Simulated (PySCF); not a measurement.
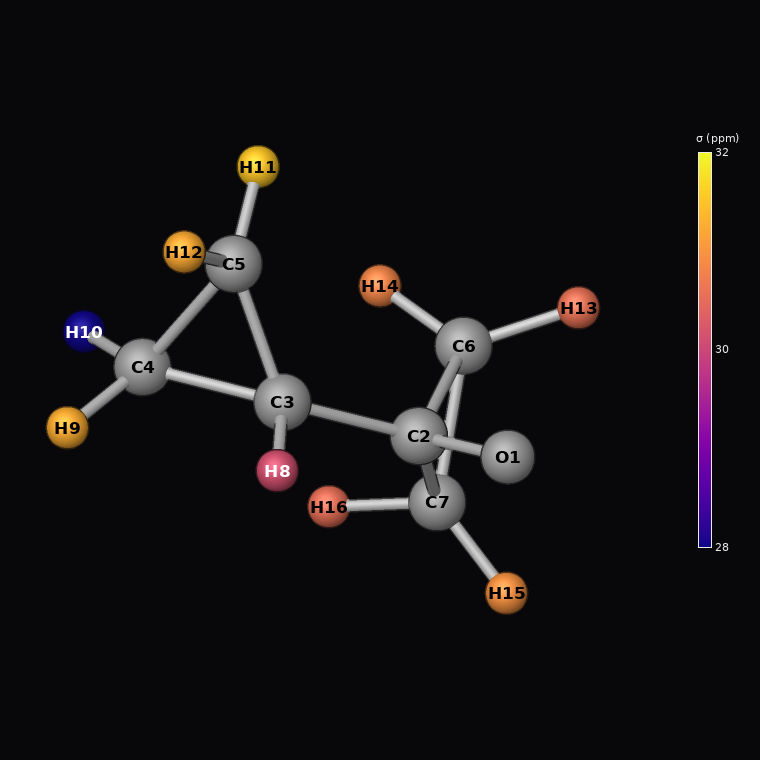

Atoms are coloured by their isotropic NMR shieldings (H only, the others grey). Charge −1, singlet. Geometry: a distorted geometry made from a computed GFN2-xTB structure, not a minimum. Level of theory: GIAO PBE0/pcSseg-1 NMR shielding, non-relativistic, gas phase (PySCF 2.14.0).

Question: Which H atom is the most shielded (lowest chemical shift)?

Answer: H11 (31.52 ppm).

Question: Which H atom is the least shielded (highest chemical shift)?

Answer: H10 (28.02 ppm).

Question: How wide is the range of H shifts?

Answer: 3.50 ppm.

Give the isotropic NMR shieldings of the H atoms atom by atom.

```json
{"atom": "H8", "σ (ppm)": "30.14"}
{"atom": "H9", "σ (ppm)": "31.27"}
{"atom": "H10", "σ (ppm)": "28.02"}
{"atom": "H11", "σ (ppm)": "31.52"}
{"atom": "H12", "σ (ppm)": "31.24"}
{"atom": "H13", "σ (ppm)": "30.59"}
{"atom": "H14", "σ (ppm)": "30.84"}
{"atom": "H15", "σ (ppm)": "30.97"}
{"atom": "H16", "σ (ppm)": "30.57"}
```

Timing: the PBE0/pcSseg-1 NMR shielding run behind this (16 atoms in its input) needed 21 s of wall time on one thread (processor not recorded).
